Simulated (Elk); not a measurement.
**WS: 6 runs along one coordinate**

System: WS (2 atoms in the cell).
Method: Kohn-Sham DFT of a periodic cell, PBE, APW+lo converged, no spin polarisation (Elk 11.2.3 (patched build)).

The 6 runs differ only in the geometry, by an even scaling of the cell at fixed fractional positions. The structure was built on a prototype by a generator; it need not be a known phase.

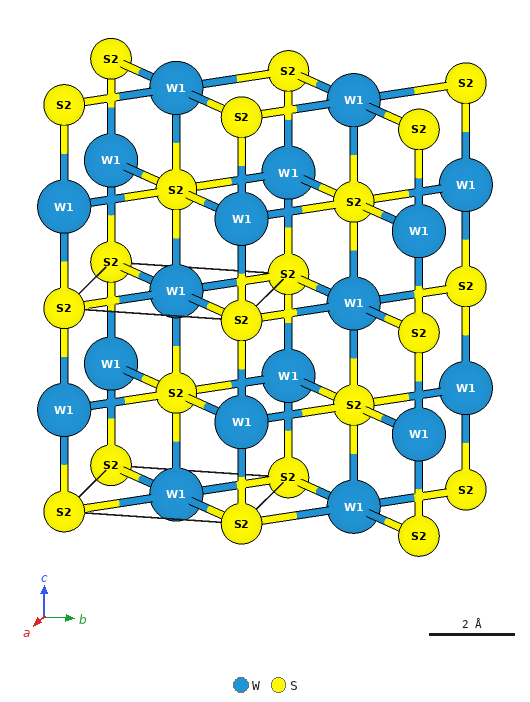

Figure 1. The structure of run 4 (ball-and-stick view of the cell 2 times as large as that of the calculation, set on its symmetry axes, repeated 1 × 2 × 2, seen slightly off an axis; atoms are numbered from 1 in the order of the input). An atom can appear more than once, as a periodic image.

**Input of run 4**
```
tasks
  0

xctype
  20

rgkmax
  10.0

gmaxvr
  20.0

lmaxapw
  10

lmaxo
  10

nrmtscf
  1.5

nxlo
  2

lorbcnd
  .true.

nempty
  8

epspot
  1e-06

epsengy
  1e-05

maxscl
  120

stype
  3

swidth
  0.001837466

tforce
  .true.

sppath
  './'

avec
  -4.10211715182 4.10211715182 4.70752684294
  4.10211715182 -4.10211715182 4.70752684294
  4.10211715182 4.10211715182 -4.70752684294

atoms
  2
  'W.in'
  1
  0.5000000000 0.5000000000 0.0000000000   0.000 0.000 0.000
  'S.in'
  1
  0.0000000000 0.0000000000 0.0000000000   0.000 0.000 0.000

ngridk
  9 9 9
```

Command:
```bash
OMP_NUM_THREADS=2 elk
```

Lattice vectors (Å) and fractional positions of run 4:
```
  -2.170747    2.170747    2.491116
   2.170747   -2.170747    2.491116
   2.170747    2.170747   -2.491116
W   0.500000  0.500000  0.000000
S   0.000000  0.000000  0.000000
```

Run 5 has the same physical settings and fractional positions; its lattice vectors (Å) are:
```
  -2.184843    2.184843    2.507292
   2.184843   -2.184843    2.507292
   2.184843    2.184843   -2.507292
```

**Results, with one run withheld**

| run | volume per atom (Å³) | free energy per atom, from the lowest run given (meV) |
| --- | --- | --- |
| 1 | 21.636 | 0.00 |
| 2 | 22.096 | 63.39 |
| 3 | 22.556 | 128.79 |
| 4 | 23.477 | 264.13 |
| 5 | 23.937 | ? |
| 6 | 24.398 | 403.40 |

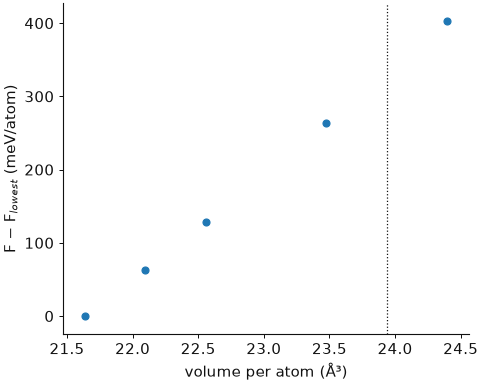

Figure 2. Free energy per atom of the runs given; the dotted line marks run 5.

What should run 5 give?

A cubic polynomial in V^(−2/3) (the Birch–Murnaghan form), fitted to the 5 runs given, misses them by at most 0.02 meV per atom. With x = V^(−2/3) − 0.12438 Å⁻², it reads F = 163.67 − 40055 x + 6.539e+05 x² + 3.0115e+06 x³ (meV per atom). At run 5 it gives 333.34 meV per atom, and the run itself gives 333.41. The fit has no minimum inside this range.

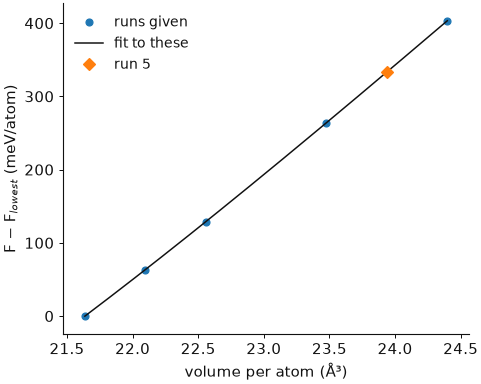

Figure 3. The fit and the withheld run.

**End of the output (run 5)**
```
[...]
 core                        :    56.00000000
 valence                     :    34.00000000
 interstitial                :    5.070665668
 muffin-tins (core leakage)
  species : 1 (W)
   atom 1                    :    71.40329377     (  0.3869621423E-06)
  species : 2 (S)
   atom 1                    :    13.52604057     (  0.4414601443E-03)
 total in muffin-tins        :    84.92933433
 total calculated charge     :    89.99956404
 total charge                :    90.00000000
 error                       :   0.4359585797E-03

┌──────────────────────────────┐
│ Self-consistent loop stopped │
└──────────────────────────────┘

Warning : core states of species 2 leak from the muffin-tin :   0.4414601443E-03

Wrote STATE.OUT

Warning : forces can be off the total's slope at a low rgkmax or by a GGA

Forces :
 species :    1 (W)
  atom :    1
   Hellmann-Feynman          :     0.00000000    0.00000000    0.00000000
   IBS                       :     0.00000000    0.00000000   -0.00000000
   total force               :     0.00000000    0.00000000    0.00000000
   total magnitude           :     0.00000000
 species :    2 (S)
  atom :    1
   Hellmann-Feynman          :     0.00000000    0.00000000    0.00000000
   IBS                       :     0.00000000    0.00000000   -0.00000000
   total force               :     0.00000000    0.00000000    0.00000000
   total magnitude           :     0.00000000
```

The program warns: core states of species 2 leak from the muffin-tin; forces can be off the total's slope: 2 to 8 per cent in diamond at rgkmax 7 and under, 4e-4 Ha/bohr in iron by PBE: check them with a larger rgkmax. Spin–orbit coupling is left out, which matters for W.

Run times: 6 timed runs behind this (PBE equation of state; inputs of 2 atoms) took 3.2 to 3.9 min of wall time each (median 3.5 min), on 2 threads of Arm Neoverse V1. The hosts were shared, so the times are rough.
